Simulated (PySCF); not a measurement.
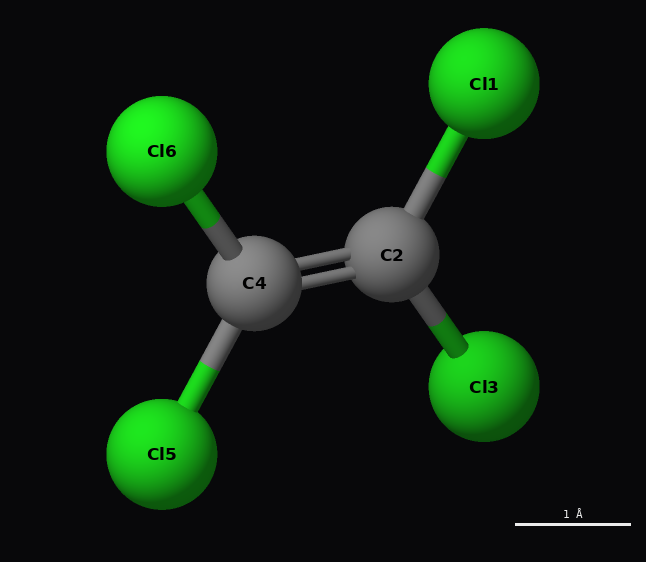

The geometry was computed by an optimisation with PBE0-D3(BJ)/def2-SVP. No frequency run is at hand to confirm it as a minimum.

List the bonds and their lengths.

```json
{"bond": "Cl1–C2", "length (Å)": "1.712", "order": "single"}
{"bond": "C2–Cl3", "length (Å)": "1.712", "order": "single"}
{"bond": "C2–C4", "length (Å)": "1.350", "order": "double"}
{"bond": "C4–Cl5", "length (Å)": "1.712", "order": "single"}
{"bond": "C4–Cl6", "length (Å)": "1.712", "order": "single"}
```

Timing: the PBE0-D3(BJ)/def2-SVP geometry optimisation behind this (6 atoms in its input) took 30 s of wall time on one thread (processor not recorded).
